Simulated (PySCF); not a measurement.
**C7H11BCl2: density, localisation and related maps**

The calculation's input:

```
{"job": {"kind": "nmr", "xc": "PBE0", "basis": "pcSseg-1"}, "charge": 0, "multiplicity": 1}
Cl     2.545250    -0.244828     2.167258
B      2.481923    -0.218155     0.453810
Cl     3.830366    -0.838083    -0.416230
C      1.175076     0.267246    -0.326220
C      0.346554     1.332026     0.407988
C     -0.992588     1.543791    -0.288036
C     -1.879609     0.312692    -0.118022
C     -1.160074    -0.955647    -0.533749
C     -0.361195    -1.726587     0.477674
C      0.340732    -0.985124    -0.619477
H      1.447380     0.682307    -1.304368
H      0.913897     2.264484     0.423630
H      0.174671     1.033739     1.442814
H     -1.496343     2.415477     0.132491
H     -0.822218     1.730371    -1.350138
H     -2.785353     0.430201    -0.715302
H     -2.184764     0.235853     0.928565
H     -1.684599    -1.541577    -1.278590
H     -0.372490    -2.805815     0.446035
H     -0.298687    -1.324407     1.476989
H      0.773151    -1.591024    -1.407592
```

Run with:

```sh
OMP_NUM_THREADS=1 python probes_run.py task.json out
```

Geometry: GFN2-xTB.

Computed with PBE0/pcSseg-1, SCF density, gas phase, non-relativistic (PySCF).

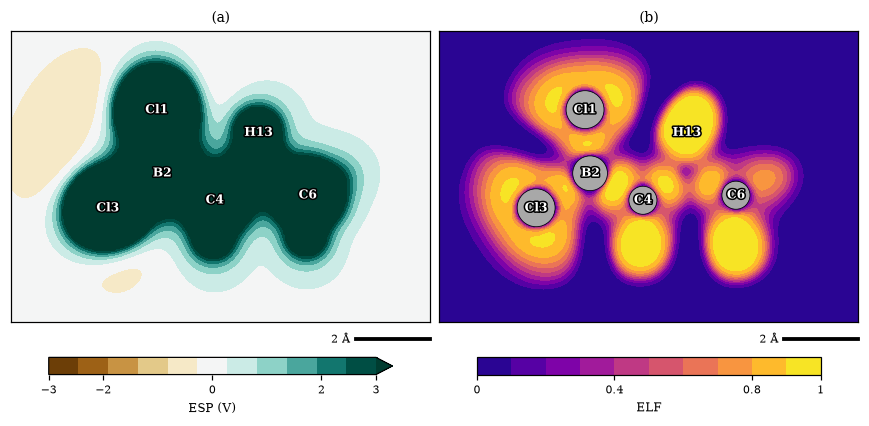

Figure 1. (a) molecular electrostatic potential; (b) electron localisation function on the plane of atoms Cl1, B2 and Cl3. Grey discs cover the atomic cores in the ELF map.

### What does the map show?

- The plane passes through Cl, B, C and H nuclei.
- C–B (1.60 Å): the ELF peaks at about 1 between the atoms; a shared electron pair.
- B–Cl (1.71 Å): the ELF peaks at about 0.90 between the atoms; a polar covalent bond.
- The ELF also peaks beside Cl3 and Cl1, away from the bonds: lone-pair regions.
- In this plane, outside the dense part of the molecule, the potential is most negative (−0.5 V) near Cl3.

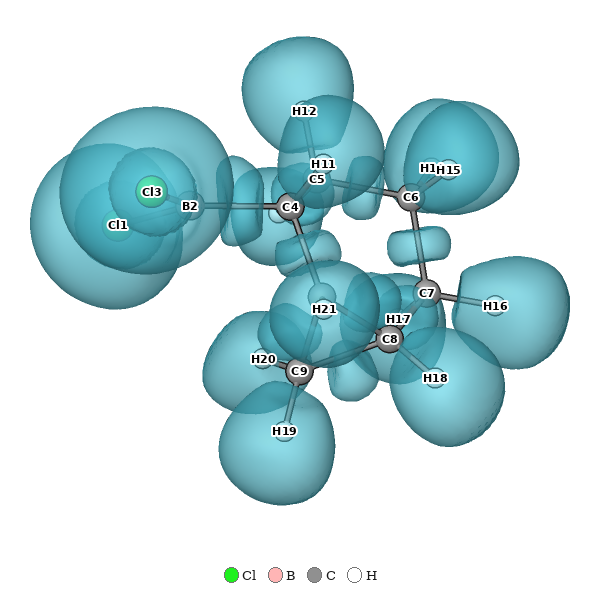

Figure 2. Isosurface of the electron localisation function at 0.75 (cyan), seen at a tilt. Only the valence region is drawn (cores and ρ < 0.01 e/Å³ removed).

### What do the ELF domains correspond to?

The surface consists of one region between bonded B–C atoms (shared pairs), eight regions between bonded C–C atoms (shared pairs), eleven regions around hydrogen nuclei and two regions on Cl in which the atom's valence shell and bonds are merged. Along the contacts the grid gives the following. C–C (1.50 Å): the ELF peaks at about 0.90 between the atoms, as expected for a covalent bond.

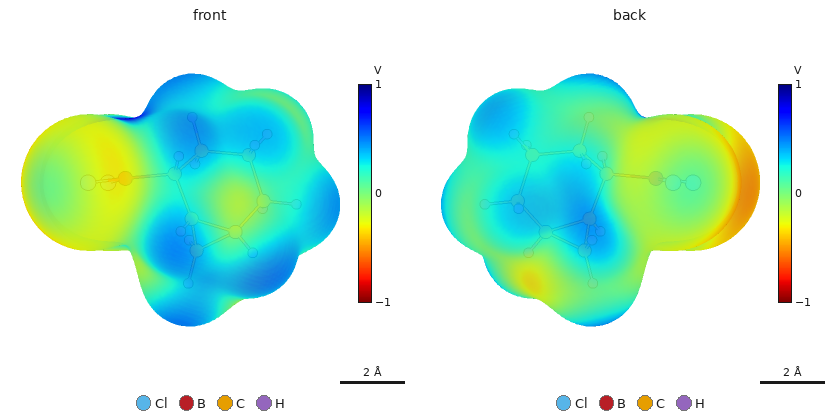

Figure 3. The electrostatic potential painted on the density surface at 0.001 e/bohr³, seen from the front and from behind; red is negative and blue positive.

### Where is the surface potential most negative and most positive?

The most negative region (about −0.5 V) lies over Cl1 and Cl3, the most positive (about +0.9 V) over B2.

### How polar is the molecule by this calculation?

Its dipole moment is 1.69 D.

Time and hardware: the PBE0/pcSseg-1 NMR shielding run behind this (21 atoms in its input) took 1.9 min on one thread of Arm Neoverse N1, with a peak memory of 1.1 GiB. The host was shared with other jobs.
